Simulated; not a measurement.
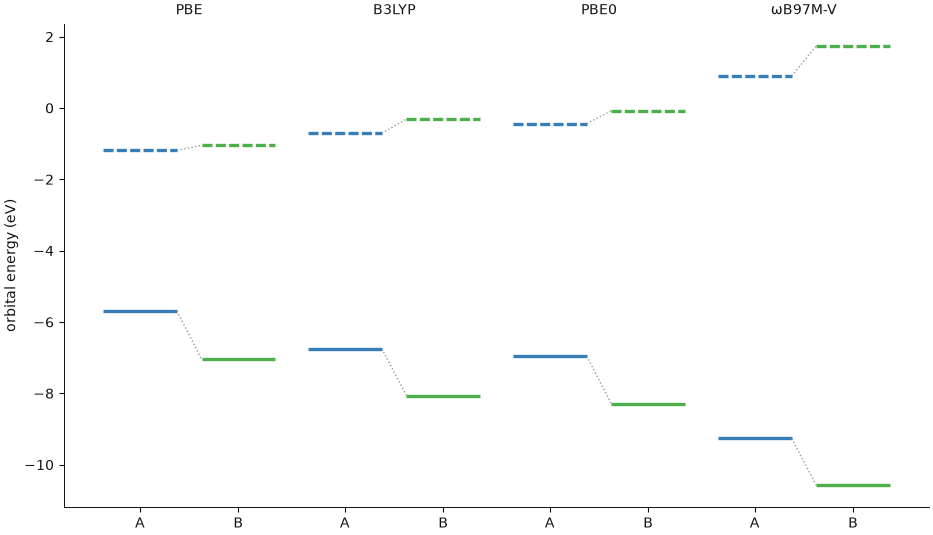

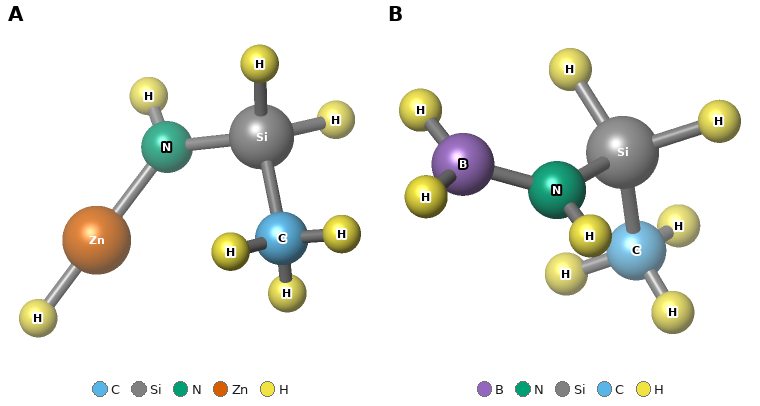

One change: A, CH₇NSiZn (SMILES C[SiH2][NH][ZnH]), becomes B, CH₈BNSi (SMILES BN[SiH2]C). ZnH on N is replaced by BH₂. HOMO (solid) and LUMO (dashed) computed in def2-TZVPP at PBE0-D4/def2-TZVP geometries, both minima by their frequencies, gas phase. Empty levels above zero depend strongly on the basis.

### What does the change do to HOMO and LUMO?

PBE: the HOMO falls by 1.35 eV, the LUMO rises by 0.14 eV, and the separation goes from 4.50 to 5.99 eV. B3LYP: the HOMO falls by 1.32 eV, the LUMO rises by 0.40 eV, and the separation goes from 6.04 to 7.76 eV. PBE0: the HOMO falls by 1.34 eV, the LUMO rises by 0.36 eV, and the separation goes from 6.52 to 8.22 eV. ωB97M-V: the HOMO falls by 1.31 eV, the LUMO rises by 0.84 eV, and the separation goes from 10.16 to 12.32 eV.

### Do the functionals agree on the effect?

They agree on the direction for both levels; the HOMO shift lies between −1.35 and −1.31 eV and the LUMO shift between 0.14 and 0.84 eV, while the separations themselves differ by up to 6.3 eV between functionals.

Caveats: one conformer of each flexible molecule.
